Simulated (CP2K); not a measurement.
# Pair distribution of 75SiO₂–25Na₂O (mol %) glass

A 75SiO₂–25Na₂O (mol %) glass at 2.47 g/cm³. The cell comes from a melt at 4000 K, run with the pair potential of Pedone and co-workers (2006) and cooled to 300 K at 60 K/ps. After that cell and atoms were relaxed with PBE in CP2K, which took the density from 2.43 to 2.47 g/cm³. g(r) compares the number of pairs at each distance with that of a uniform spread of atoms; distances are smeared by 0.05 Å.

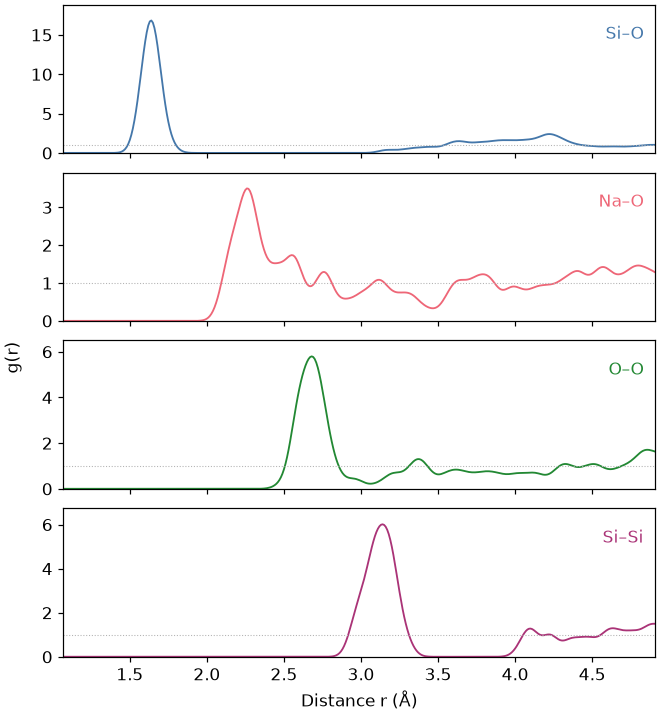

The Si–O bonds average 1.65 Å, with a spread of 0.04 Å, and no Si–O pair lies between 1.78 and 3.15 Å, so neighbours can be counted without a choice of cutoff: every Si atom has four. The first O–O peak is at 2.67 Å, 1.62 times the bond length; in a regular tetrahedron the edge is 1.63 times the distance from the centre to a corner. g(r) of Na–O peaks at 2.3 Å. The first shell has no sharp end: counted to 3.5 Å, a Na atom has 6.8 O neighbours on average, and 0.1 Å less or more makes that 6.6 or 7.3. The curves end at 4.9 Å, half the width of the periodic box.

Values given without a source come from calculations.

Measured cost: 33 min on 8 MPI ranks of Intel Xeon at 2.70GHz, shared host (CP2K, relaxation, PBE, Na2Si3O7, 72 atoms, k-mesh 1×1×1, basis DZVP-MOLOPT-SR-GTH).
